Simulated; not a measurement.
# The atoms of 48SiO₂–24B₂O₃–14Na₂O–14MgO (mol %) glass

A 48SiO₂–24B₂O₃–14Na₂O–14MgO (mol %) glass at 2.42 g/cm³. 97 atoms were melted at 3000 K with Guillot and Sator's pair potential (2007) with the boron terms of Wang and co-workers (2018) and cooled to 300 K at 50 K/ps. After that the atoms were relaxed with PBE in the fixed cell. The frame is the periodic cell; solids at its faces reach over the edge.

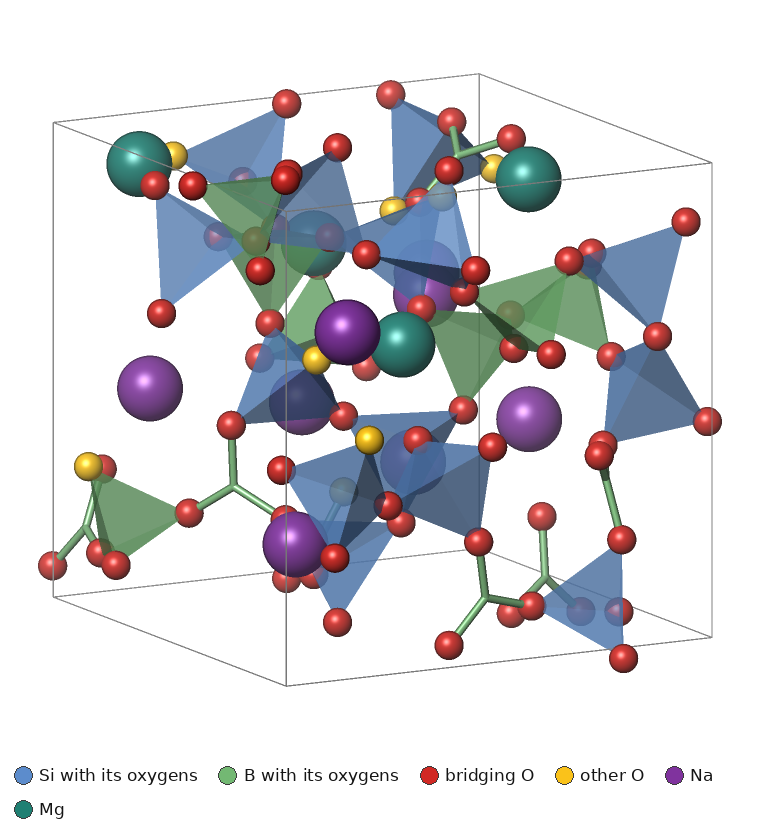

Each solid has a Si or B atom inside and that atom's oxygens at its corners; atoms with fewer than four oxygens are drawn with sticks. 48 of the 57 oxygens (red) bridge: they belong to two or more such atoms. The other 9 (yellow) don't. Neighbouring groups share one corner each, never an edge.

Values given without a source come from calculations.

Measured cost: 5.8 min on 4 threads of Arm Neoverse V2, shared host (relaxation of atoms, PBE, Na8Mg4Si14B14O57, 97 atoms, k-mesh 1×1×1, cutoff 420 eV).
